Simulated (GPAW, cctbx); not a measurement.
# Structure factors of CsCdF₃ by PBE, LDA, revPBE and r²SCAN

CsCdF₃, cubic, space group Pm3̄m (No. 221), with a = 4.526 Å. The same cell was run with PBE, LDA, revPBE and r²SCAN in GPAW, and the bars show how far three structure factors of the conventional cell lie from those by PBE. The geometry is the one relaxed with PBE. Core electrons are frozen as in free atoms, for r²SCAN as in those by PBE.

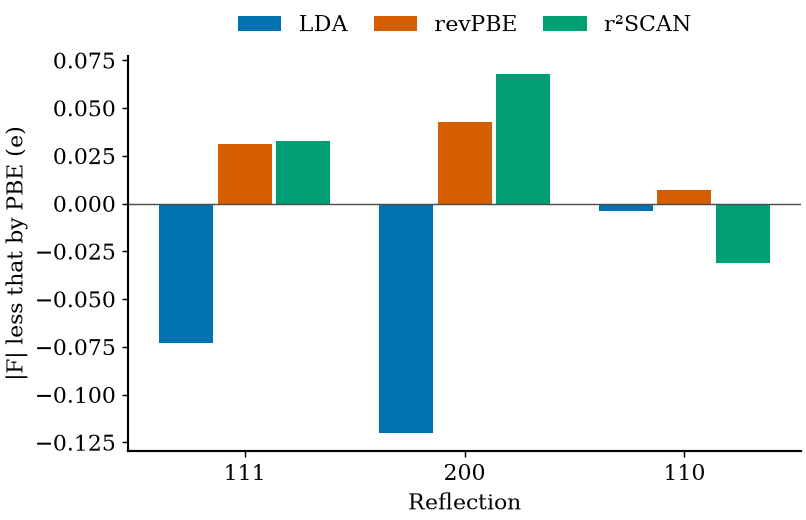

| functional | F(111) (e) | F(200) (e) | F(110) (e) |
| --- | --- | --- | --- |
| PBE | 26.243 | 99.723 | 80.623 |
| LDA | 26.170 | 99.603 | 80.619 |
| revPBE | 26.274 | 99.766 | 80.630 |
| r²SCAN | 26.276 | 99.791 | 80.592 |

The largest difference is −0.120 e, by LDA on 200. For comparison, bonding itself changes |F| of 200 by 0.639 e with PBE, so the choice of functional is a small correction to it.

Values given without a source come from calculations.

Wall times of the underlying runs (CsCdF3), on shared hosts:

| program | run | level | atoms | k-mesh | cutoff | hardware | runs | wall time |
| --- | --- | --- | --- | --- | --- | --- | --- | --- |
| GPAW | SCF and density | PBE | 5 | 4×4×4 | 550 eV | 4 MPI ranks of Arm Neoverse V2 | 1 | 6 s |
| GPAW | SCF and density | LDA | 5 | 4×4×4 | 550 eV | 4 MPI ranks of Arm Neoverse V2 | 1 | 5.9 s |
| GPAW | SCF and density | revPBE | 5 | 4×4×4 | 550 eV | 4 MPI ranks of Arm Neoverse V2 | 1 | 6.3 s |
| cctbx | structure factors | – | – | – | – | 1 thread of Arm Neoverse V2 | 2 | 0.22 to 0.24 s each |
| GPAW | SCF and density | r2SCAN | 5 | 4×4×4 | 550 eV | 4 MPI ranks of Arm Neoverse V2 | 1 | 28 s |

Each time is that of one step. Some steps read the files of earlier runs, which need not all be listed here.
